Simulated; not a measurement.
Run report: ZrNH$_{4}$Cl$_{3}$, molecular dynamics (part 1 of 5)

ZrNH$_{4}$Cl$_{3}$, computed with RHF/def2-SVP.

It belongs to a series of runs on one base structure; here: dynamics from the highest image of the converged band. Figures and captions count atoms from 1; the log counts them from 0 in places.

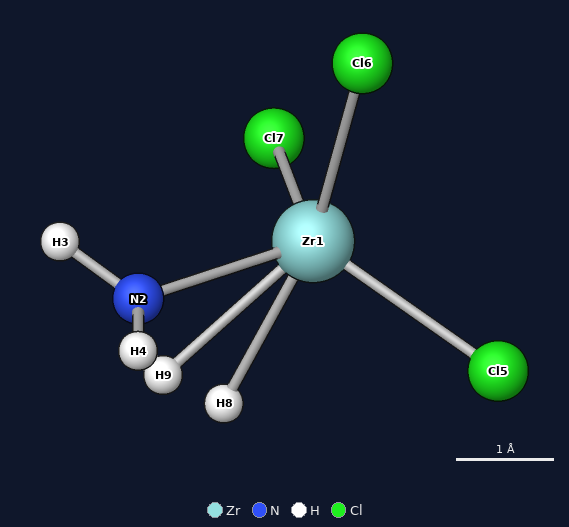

**Figure 1.** The structure as given in the input (ball-and-stick view, seen at a tilt; atoms are numbered from 1 in the order of the input). Sticks mark near contacts.

The input:
```yaml
crystal:
  periodic: [false, false, false]
  atoms:
    - { symbol: Zr, position_ang: [0.176228, -0.212766, 0.083882] }
    - { symbol: "N", position_ang: [0.084145, -0.165357, 2.25028] }
    - { symbol: H, position_ang: [-0.798031, -0.249081, 2.731785] }
    - { symbol: H, position_ang: [0.712515, 0.385981, 2.813603] }
    - { symbol: Cl, position_ang: [2.260921, 0.227516, -0.955181] }
    - { symbol: Cl, position_ang: [-0.979745, 1.853925, -0.284195] }
    - { symbol: Cl, position_ang: [-1.312702, -1.788619, -0.865178] }
    - { symbol: H, position_ang: [1.123718, -1.790935, 1.047662] }
    - { symbol: H, position_ang: [0.714548, -1.265963, 1.81254] }
basis:
  gaussian: { orbitals: def2-SVP }
hamiltonian:
  xc: hf
md:
  timestep: 0.5
  n_steps: 200
  ensemble: nve
  temperature: 300.0
  initial_velocities: maxwell_boltzmann
  seed: 6961
```

Run on 2 threads of AMD EPYC (Zen 4), 64 GiB of memory available, shared host.

Launch command:
```bash
dft run input.yaml --threads 2 --pin off --max-ram 3072MiB --backend cpu --events-out ev --progress --plain --runs-dir out
```

The program's output:
```
Engine: dft, x86_64-unknown-linux-gnu
Functional definition: HF
  exchange = exact_x
  correlation = 0
1244 factors; integrals over basis functions are off by at most 4.2e-4 eV
mean field evaluation 1: about -40310.4321 eV, gradient 3.9e1 eV
mean field evaluation 2: about -40310.5414 eV, gradient 3.9e1 eV
mean field evaluation 4: about -40314.6254 eV, gradient 2.8e0 eV
mean field evaluation 8: about -40314.6732 eV, gradient 2.8e-1 eV
mean field -40314.67368603 eV, -1481.5369316943 hartree, gradient 4.7e-5 eV, S^2 0.000000; 0 other end points of the search recorded, 0 dependent functions left out
the calculation of the forces begins
reference -40314.67368603 eV, -1481.5369316943 hartree; 37, 37 occupied and 82, 82 virtual orbitals, 1244 factors
md step     0: t =     0.00 fs  T =   300.0 K  F+E_penalty+E_count = -40314.67368603 eV  E_kin = 0.271446 eV  conserved = -40314.40224003 eV  (39 SCF iters)
these checks for a lower state are left out or cut short: starts, cluster_reference, orbital_swaps, neighbouring_geometries, increment
1244 factors; integrals over basis functions are off by at most 4.3e-4 eV
mean field evaluation 16: about -40314.6687 eV, gradient 7.6e-1 eV
mean field -40314.67046530 eV, -1481.5368133348 hartree, gradient 8.7e-5 eV, S^2 0.000000; 0 other end points of the search recorded, 0 dependent functions left out
the calculation of the forces begins
reference -40314.67046530 eV, -1481.5368133348 hartree; 37, 37 occupied and 82, 82 virtual orbitals, 1244 factors
md step     1: t =     0.50 fs  T =   296.5 K  F+E_penalty+E_count = -40314.67046530 eV  E_kin = 0.268308 eV  conserved = -40314.40215707 eV  (36 SCF iters)
[... from here on the SCF iterations and repeated set-up lines of each step are left out, up to the last step ...]
md step     2: t =     1.00 fs  T =   287.5 K  F+E_penalty+E_count = -40314.66207915 eV  E_kin = 0.260096 eV  conserved = -40314.40198352 eV  (30 SCF iters)
md step     3: t =     1.50 fs  T =   275.6 K  F+E_penalty+E_count = -40314.65118029 eV  E_kin = 0.249386 eV  conserved = -40314.40179444 eV  (30 SCF iters)
md step     4: t =     2.00 fs  T =   264.2 K  F+E_penalty+E_count = -40314.64070227 eV  E_kin = 0.239045 eV  conserved = -40314.40165735 eV  (30 SCF iters)
md step     5: t =     2.50 fs  T =   255.5 K  F+E_penalty+E_count = -40314.63278514 eV  E_kin = 0.231172 eV  conserved = -40314.40161353 eV  (29 SCF iters)
md step     6: t =     3.00 fs  T =   250.3 K  F+E_penalty+E_count = -40314.62810994 eV  E_kin = 0.226440 eV  conserved = -40314.40167044 eV  (30 SCF iters)
md step     7: t =     3.50 fs  T =   247.5 K  F+E_penalty+E_count = -40314.62577828 eV  E_kin = 0.223977 eV  conserved = -40314.40180096 eV  (30 SCF iters)
md step     8: t =     4.00 fs  T =   245.1 K  F+E_penalty+E_count = -40314.62375333 eV  E_kin = 0.221805 eV  conserved = -40314.40194818 eV  (30 SCF iters)
md step     9: t =     4.50 fs  T =   240.6 K  F+E_penalty+E_count = -40314.61977256 eV  E_kin = 0.217733 eV  conserved = -40314.40203945 eV  (30 SCF iters)
md step    10: t =     5.00 fs  T =   232.6 K  F+E_penalty+E_count = -40314.61248190 eV  E_kin = 0.210466 eV  conserved = -40314.40201553 eV  (30 SCF iters)
md step    11: t =     5.50 fs  T =   221.6 K  F+E_penalty+E_count = -40314.60233026 eV  E_kin = 0.200463 eV  conserved = -40314.40186728 eV  (30 SCF iters)
md step    12: t =     6.00 fs  T =   210.0 K  F+E_penalty+E_count = -40314.59166502 eV  E_kin = 0.190007 eV  conserved = -40314.40165789 eV  (30 SCF iters)
md step    13: t =     6.50 fs  T =   201.4 K  F+E_penalty+E_count = -40314.58372770 eV  E_kin = 0.182227 eV  conserved = -40314.40150090 eV  (30 SCF iters)
md step    14: t =     7.00 fs  T =   198.3 K  F+E_penalty+E_count = -40314.58092969 eV  E_kin = 0.179441 eV  conserved = -40314.40148876 eV  (30 SCF iters)
md step    15: t =     7.50 fs  T =   201.0 K  F+E_penalty+E_count = -40314.58346681 eV  E_kin = 0.181842 eV  conserved = -40314.40162461 eV  (28 SCF iters)
md step    16: t =     8.00 fs  T =   207.2 K  F+E_penalty+E_count = -40314.58926559 eV  E_kin = 0.187446 eV  conserved = -40314.40181977 eV  (28 SCF iters)
md step    17: t =     8.50 fs  T =   213.7 K  F+E_penalty+E_count = -40314.59531754 eV  E_kin = 0.193362 eV  conserved = -40314.40195584 eV  (29 SCF iters)
md step    18: t =     9.00 fs  T =   218.3 K  F+E_penalty+E_count = -40314.59948573 eV  E_kin = 0.197529 eV  conserved = -40314.40195696 eV  (36 SCF iters)
md step    19: t =     9.50 fs  T =   220.9 K  F+E_penalty+E_count = -40314.60170340 eV  E_kin = 0.199885 eV  conserved = -40314.40181863 eV  (35 SCF iters)
md step    20: t =    10.00 fs  T =   223.8 K  F+E_penalty+E_count = -40314.60409573 eV  E_kin = 0.202505 eV  conserved = -40314.40159085 eV  (35 SCF iters)
md step    21: t =    10.50 fs  T =   230.9 K  F+E_penalty+E_count = -40314.61024171 eV  E_kin = 0.208897 eV  conserved = -40314.40134474 eV  (38 SCF iters)
md step    22: t =    11.00 fs  T =   246.4 K  F+E_penalty+E_count = -40314.62407886 eV  E_kin = 0.222932 eV  conserved = -40314.40114644 eV  (38 SCF iters)
md step    23: t =    11.50 fs  T =   273.9 K  F+E_penalty+E_count = -40314.64886909 eV  E_kin = 0.247823 eV  conserved = -40314.40104597 eV  (38 SCF iters)
md step    24: t =    12.00 fs  T =   315.4 K  F+E_penalty+E_count = -40314.68642864 eV  E_kin = 0.285349 eV  conserved = -40314.40107919 eV  (40 SCF iters)
md step    25: t =    12.50 fs  T =   370.6 K  F+E_penalty+E_count = -40314.73663838 eV  E_kin = 0.335368 eV  conserved = -40314.40127049 eV  (38 SCF iters)
md step    26: t =    13.00 fs  T =   437.2 K  F+E_penalty+E_count = -40314.79718218 eV  E_kin = 0.395548 eV  conserved = -40314.40163400 eV  (38 SCF iters)
md step    27: t =    13.50 fs  T =   509.9 K  F+E_penalty+E_count = -40314.86350067 eV  E_kin = 0.461343 eV  conserved = -40314.40215812 eV  (38 SCF iters)
md step    28: t =    14.00 fs  T =   581.8 K  F+E_penalty+E_count = -40314.92918101 eV  E_kin = 0.526424 eV  conserved = -40314.40275713 eV  (37 SCF iters)
md step    29: t =    14.50 fs  T =   645.7 K  F+E_penalty+E_count = -40314.98742231 eV  E_kin = 0.584217 eV  conserved = -40314.40320543 eV  (38 SCF iters)
md step    30: t =    15.00 fs  T =   697.6 K  F+E_penalty+E_count = -40315.03438158 eV  E_kin = 0.631235 eV  conserved = -40314.40314692 eV  (38 SCF iters)
md step    31: t =    15.50 fs  T =   742.2 K  F+E_penalty+E_count = -40315.07395076 eV  E_kin = 0.671590 eV  conserved = -40314.40236043 eV  (38 SCF iters)
md step    32: t =    16.00 fs  T =   794.3 K  F+E_penalty+E_count = -40315.11995045 eV  E_kin = 0.718695 eV  conserved = -40314.40125520 eV  (38 SCF iters)
md step    33: t =    16.50 fs  T =   871.2 K  F+E_penalty+E_count = -40315.18924795 eV  E_kin = 0.788314 eV  conserved = -40314.40093351 eV  (37 SCF iters)
md step    34: t =    17.00 fs  T =   976.9 K  F+E_penalty+E_count = -40315.28610978 eV  E_kin = 0.883945 eV  conserved = -40314.40216472 eV  (38 SCF iters)
md step    35: t =    17.50 fs  T =  1091.7 K  F+E_penalty+E_count = -40315.39215861 eV  E_kin = 0.987828 eV  conserved = -40314.40433014 eV  (38 SCF iters)
md step    36: t =    18.00 fs  T =  1182.0 K  F+E_penalty+E_count = -40315.47552479 eV  E_kin = 1.069530 eV  conserved = -40314.40599525 eV  (38 SCF iters)
md step    37: t =    18.50 fs  T =  1221.3 K  F+E_penalty+E_count = -40315.51133714 eV  E_kin = 1.105021 eV  conserved = -40314.40631641 eV  (38 SCF iters)
md step    38: t =    19.00 fs  T =  1203.6 K  F+E_penalty+E_count = -40315.49445247 eV  E_kin = 1.088997 eV  conserved = -40314.40545568 eV  (38 SCF iters)
md step    39: t =    19.50 fs  T =  1142.5 K  F+E_penalty+E_count = -40315.43783678 eV  E_kin = 1.033799 eV  conserved = -40314.40403737 eV  (38 SCF iters)
md step    40: t =    20.00 fs  T =  1062.0 K  F+E_penalty+E_count = -40315.36357218 eV  E_kin = 0.960961 eV  conserved = -40314.40261126 eV  (38 SCF iters)
md step    41: t =    20.50 fs  T =   986.8 K  F+E_penalty+E_count = -40315.29433170 eV  E_kin = 0.892841 eV  conserved = -40314.40149110 eV  (38 SCF iters)
md step    42: t =    21.00 fs  T =   936.5 K  F+E_penalty+E_count = -40315.24815220 eV  E_kin = 0.847338 eV  conserved = -40314.40081381 eV  (38 SCF iters)
md step    43: t =    21.50 fs  T =   923.2 K  F+E_penalty+E_count = -40315.23596394 eV  E_kin = 0.835334 eV  conserved = -40314.40062978 eV  (38 SCF iters)
md step    44: t =    22.00 fs  T =   950.1 K  F+E_penalty+E_count = -40315.26063635 eV  E_kin = 0.859684 eV  conserved = -40314.40095189 eV  (38 SCF iters)
md step    45: t =    22.50 fs  T =  1011.3 K  F+E_penalty+E_count = -40315.31682052 eV  E_kin = 0.915068 eV  conserved = -40314.40175230 eV  (39 SCF iters)
md step    46: t =    23.00 fs  T =  1092.7 K  F+E_penalty+E_count = -40315.39162208 eV  E_kin = 0.988709 eV  conserved = -40314.40291332 eV  (39 SCF iters)
md step    47: t =    23.50 fs  T =  1174.5 K  F+E_penalty+E_count = -40315.46682711 eV  E_kin = 1.062686 eV  conserved = -40314.40414073 eV  (38 SCF iters)
md step    48: t =    24.00 fs  T =  1236.7 K  F+E_penalty+E_count = -40315.52388497 eV  E_kin = 1.118985 eV  conserved = -40314.40489970 eV  (38 SCF iters)
md step    49: t =    24.50 fs  T =  1268.4 K  F+E_penalty+E_count = -40315.55226033 eV  E_kin = 1.147696 eV  conserved = -40314.40456474 eV  (39 SCF iters)
md step    50: t =    25.00 fs  T =  1276.8 K  F+E_penalty+E_count = -40315.55829647 eV  E_kin = 1.155279 eV  conserved = -40314.40301764 eV  (38 SCF iters)
md step    51: t =    25.50 fs  T =  1286.9 K  F+E_penalty+E_count = -40315.56571181 eV  E_kin = 1.164398 eV  conserved = -40314.40131417 eV  (38 SCF iters)
md step    52: t =    26.00 fs  T =  1324.3 K  F+E_penalty+E_count = -40315.59937311 eV  E_kin = 1.198239 eV  conserved = -40314.40113459 eV  (39 SCF iters)
md step    53: t =    26.50 fs  T =  1391.0 K  F+E_penalty+E_count = -40315.66146724 eV  E_kin = 1.258565 eV  conserved = -40314.40290185 eV  (39 SCF iters)
md step    54: t =    27.00 fs  T =  1459.5 K  F+E_penalty+E_count = -40315.72572416 eV  E_kin = 1.320567 eV  conserved = -40314.40515761 eV  (38 SCF iters)
md step    55: t =    27.50 fs  T =  1493.8 K  F+E_penalty+E_count = -40315.75785315 eV  E_kin = 1.351587 eV  conserved = -40314.40626588 eV  (38 SCF iters)
md step    56: t =    28.00 fs  T =  1474.0 K  F+E_penalty+E_count = -40315.73953650 eV  E_kin = 1.333695 eV  conserved = -40314.40584176 eV  (38 SCF iters)
md step    57: t =    28.50 fs  T =  1404.6 K  F+E_penalty+E_count = -40315.67541539 eV  E_kin = 1.270934 eV  conserved = -40314.40448091 eV  (39 SCF iters)
md step    58: t =    29.00 fs  T =  1306.7 K  F+E_penalty+E_count = -40315.58523570 eV  E_kin = 1.182309 eV  conserved = -40314.40292649 eV  (38 SCF iters)
md step    59: t =    29.50 fs  T =  1205.8 K  F+E_penalty+E_count = -40315.49270332 eV  E_kin = 1.091047 eV  conserved = -40314.40165680 eV  (40 SCF iters)
md step    60: t =    30.00 fs  T =  1123.8 K  F+E_penalty+E_count = -40315.41769461 eV  E_kin = 1.016814 eV  conserved = -40314.40088084 eV  (39 SCF iters)
md step    61: t =    30.50 fs  T =  1074.1 K  F+E_penalty+E_count = -40315.37251078 eV  E_kin = 0.971856 eV  conserved = -40314.40065481 eV  (40 SCF iters)
md step    62: t =    31.00 fs  T =  1060.7 K  F+E_penalty+E_count = -40315.36068978 eV  E_kin = 0.959720 eV  conserved = -40314.40096968 eV  (38 SCF iters)
md step    63: t =    31.50 fs  T =  1077.9 K  F+E_penalty+E_count = -40315.37709226 eV  E_kin = 0.975314 eV  conserved = -40314.40177843 eV  (39 SCF iters)
md step    64: t =    32.00 fs  T =  1111.7 K  F+E_penalty+E_count = -40315.40887793 eV  E_kin = 1.005927 eV  conserved = -40314.40295072 eV  (39 SCF iters)
md step    65: t =    32.50 fs  T =  1142.6 K  F+E_penalty+E_count = -40315.43802795 eV  E_kin = 1.033863 eV  conserved = -40314.40416542 eV  (39 SCF iters)
md step    66: t =    33.00 fs  T =  1151.7 K  F+E_penalty+E_count = -40315.44689683 eV  E_kin = 1.042081 eV  conserved = -40314.40481567 eV  (40 SCF iters)
md step    67: t =    33.50 fs  T =  1131.2 K  F+E_penalty+E_count = -40315.42773550 eV  E_kin = 1.023557 eV  conserved = -40314.40417859 eV  (39 SCF iters)
md step    68: t =    34.00 fs  T =  1094.9 K  F+E_penalty+E_count = -40315.39283489 eV  E_kin = 0.990690 eV  conserved = -40314.40214481 eV  (39 SCF iters)
md step    69: t =    34.50 fs  T =  1076.9 K  F+E_penalty+E_count = -40315.37438859 eV  E_kin = 0.974357 eV  conserved = -40314.40003206 eV  (41 SCF iters)
md step    70: t =    35.00 fs  T =  1109.8 K  F+E_penalty+E_count = -40315.40399307 eV  E_kin = 1.004131 eV  conserved = -40314.39986231 eV  (41 SCF iters)
md step    71: t =    35.50 fs  T =  1195.6 K  F+E_penalty+E_count = -40315.48383814 eV  E_kin = 1.081790 eV  conserved = -40314.40204814 eV  (41 SCF iters)
md step    72: t =    36.00 fs  T =  1300.0 K  F+E_penalty+E_count = -40315.58110502 eV  E_kin = 1.176306 eV  conserved = -40314.40479882 eV  (40 SCF iters)
md step    73: t =    36.50 fs  T =  1378.2 K  F+E_penalty+E_count = -40315.65328093 eV  E_kin = 1.247016 eV  conserved = -40314.40626543 eV  (40 SCF iters)
md step    74: t =    37.00 fs  T =  1403.2 K  F+E_penalty+E_count = -40315.67568270 eV  E_kin = 1.269600 eV  conserved = -40314.40608276 eV  (39 SCF iters)
md step    75: t =    37.50 fs  T =  1374.5 K  F+E_penalty+E_count = -40315.64861074 eV  E_kin = 1.243706 eV  conserved = -40314.40490504 eV  (38 SCF iters)
md step    76: t =    38.00 fs  T =  1309.9 K  F+E_penalty+E_count = -40315.58872647 eV  E_kin = 1.185249 eV  conserved = -40314.40347762 eV  (38 SCF iters)
md step    77: t =    38.50 fs  T =  1232.9 K  F+E_penalty+E_count = -40315.51776512 eV  E_kin = 1.115509 eV  conserved = -40314.40225568 eV  (39 SCF iters)
md step    78: t =    39.00 fs  T =  1164.3 K  F+E_penalty+E_count = -40315.45497019 eV  E_kin = 1.053527 eV  conserved = -40314.40144334 eV  (40 SCF iters)
md step    79: t =    39.50 fs  T =  1118.7 K  F+E_penalty+E_count = -40315.41335297 eV  E_kin = 1.012233 eV  conserved = -40314.40111987 eV  (38 SCF iters)
md step    80: t =    40.00 fs  T =  1101.6 K  F+E_penalty+E_count = -40315.39810943 eV  E_kin = 0.996789 eV  conserved = -40314.40132021 eV  (38 SCF iters)
md step    81: t =    40.50 fs  T =  1109.6 K  F+E_penalty+E_count = -40315.40603055 eV  E_kin = 1.003989 eV  conserved = -40314.40204143 eV  (38 SCF iters)
md step    82: t =    41.00 fs  T =  1130.2 K  F+E_penalty+E_count = -40315.42582539 eV  E_kin = 1.022653 eV  conserved = -40314.40317228 eV  (38 SCF iters)
md step    83: t =    41.50 fs  T =  1145.1 K  F+E_penalty+E_count = -40315.44043271 eV  E_kin = 1.036081 eV  conserved = -40314.40435189 eV  (38 SCF iters)
md step    84: t =    42.00 fs  T =  1136.5 K  F+E_penalty+E_count = -40315.43324140 eV  E_kin = 1.028366 eV  conserved = -40314.40487543 eV  (38 SCF iters)
md step    85: t =    42.50 fs  T =  1099.7 K  F+E_penalty+E_count = -40315.39902854 eV  E_kin = 0.995070 eV  conserved = -40314.40395805 eV  (38 SCF iters)
md step    86: t =    43.00 fs  T =  1053.4 K  F+E_penalty+E_count = -40315.35476216 eV  E_kin = 0.953127 eV  conserved = -40314.40163535 eV  (38 SCF iters)
md step    87: t =    43.50 fs  T =  1036.1 K  F+E_penalty+E_count = -40315.33707427 eV  E_kin = 0.937519 eV  conserved = -40314.39955517 eV  (38 SCF iters)
md step    88: t =    44.00 fs  T =  1080.0 K  F+E_penalty+E_count = -40315.37706092 eV  E_kin = 0.977225 eV  conserved = -40314.39983581 eV  (39 SCF iters)
md step    89: t =    44.50 fs  T =  1180.0 K  F+E_penalty+E_count = -40315.47023563 eV  E_kin = 1.067703 eV  conserved = -40314.40253269 eV  (38 SCF iters)
md step    90: t =    45.00 fs  T =  1293.5 K  F+E_penalty+E_count = -40315.57588649 eV  E_kin = 1.170374 eV  conserved = -40314.40551239 eV  (38 SCF iters)
md step    91: t =    45.50 fs  T =  1371.0 K  F+E_penalty+E_count = -40315.64741769 eV  E_kin = 1.240472 eV  conserved = -40314.40694587 eV  (38 SCF iters)
md step    92: t =    46.00 fs  T =  1385.3 K  F+E_penalty+E_count = -40315.66006599 eV  E_kin = 1.253440 eV  conserved = -40314.40662617 eV  (38 SCF iters)
md step    93: t =    46.50 fs  T =  1338.0 K  F+E_penalty+E_count = -40315.61593992 eV  E_kin = 1.210656 eV  conserved = -40314.40528381 eV  (38 SCF iters)
md step    94: t =    47.00 fs  T =  1249.4 K  F+E_penalty+E_count = -40315.53413157 eV  E_kin = 1.130456 eV  conserved = -40314.40367537 eV  (38 SCF iters)
md step    95: t =    47.50 fs  T =  1145.9 K  F+E_penalty+E_count = -40315.43910355 eV  E_kin = 1.036833 eV  conserved = -40314.40227016 eV  (39 SCF iters)
md step    96: t =    48.00 fs  T =  1051.7 K  F+E_penalty+E_count = -40315.35286477 eV  E_kin = 0.951562 eV  conserved = -40314.40130252 eV  (39 SCF iters)
md step    97: t =    48.50 fs  T =   983.5 K  F+E_penalty+E_count = -40315.29076377 eV  E_kin = 0.889879 eV  conserved = -40314.40088466 eV  (39 SCF iters)
md step    98: t =    49.00 fs  T =   948.6 K  F+E_penalty+E_count = -40315.25939887 eV  E_kin = 0.858327 eV  conserved = -40314.40107159 eV  (38 SCF iters)
md step    99: t =    49.50 fs  T =   943.7 K  F+E_penalty+E_count = -40315.25570902 eV  E_kin = 0.853849 eV  conserved = -40314.40185974 eV  (39 SCF iters)
md step   100: t =    50.00 fs  T =   955.1 K  F+E_penalty+E_count = -40315.26728462 eV  E_kin = 0.864169 eV  conserved = -40314.40311533 eV  (39 SCF iters)
md step   101: t =    50.50 fs  T =   962.1 K  F+E_penalty+E_count = -40315.27497640 eV  E_kin = 0.870534 eV  conserved = -40314.40444225 eV  (39 SCF iters)
md step   102: t =    51.00 fs  T =   944.4 K  F+E_penalty+E_count = -40315.25962075 eV  E_kin = 0.854527 eV  conserved = -40314.40509411 eV  (38 SCF iters)
md step   103: t =    51.50 fs  T =   894.5 K  F+E_penalty+E_count = -40315.21361449 eV  E_kin = 0.809380 eV  conserved = -40314.40423471 eV  (38 SCF iters)
md step   104: t =    52.00 fs  T =   829.7 K  F+E_penalty+E_count = -40315.15257393 eV  E_kin = 0.750748 eV  conserved = -40314.40182594 eV  (39 SCF iters)
md step   105: t =    52.50 fs  T =   789.8 K  F+E_penalty+E_count = -40315.11406156 eV  E_kin = 0.714618 eV  conserved = -40314.39944351 eV  (39 SCF iters)
md step   106: t =    53.00 fs  T =   811.6 K  F+E_penalty+E_count = -40315.13357327 eV  E_kin = 0.734332 eV  conserved = -40314.39924103 eV  (39 SCF iters)
md step   107: t =    53.50 fs  T =   898.0 K  F+E_penalty+E_count = -40315.21397884 eV  E_kin = 0.812489 eV  conserved = -40314.40148985 eV  (38 SCF iters)
md step   108: t =    54.00 fs  T =  1013.8 K  F+E_penalty+E_count = -40315.32165414 eV  E_kin = 0.917337 eV  conserved = -40314.40431724 eV  (38 SCF iters)
md step   109: t =    54.50 fs  T =  1112.8 K  F+E_penalty+E_count = -40315.41284470 eV  E_kin = 1.006858 eV  conserved = -40314.40598645 eV  (38 SCF iters)
md step   110: t =    55.00 fs  T =  1164.5 K  F+E_penalty+E_count = -40315.45980527 eV  E_kin = 1.053639 eV  conserved = -40314.40616595 eV  (38 SCF iters)
md step   111: t =    55.50 fs  T =  1162.8 K  F+E_penalty+E_count = -40315.45752846 eV  E_kin = 1.052161 eV  conserved = -40314.40536781 eV  (38 SCF iters)
```

Time and hardware: the run behind this (9 atoms in its input) needed 5 min of wall time on 2 threads of AMD EPYC 9R14 (Zen 4). The machine was shared, so the time is rough. The program was a development build.
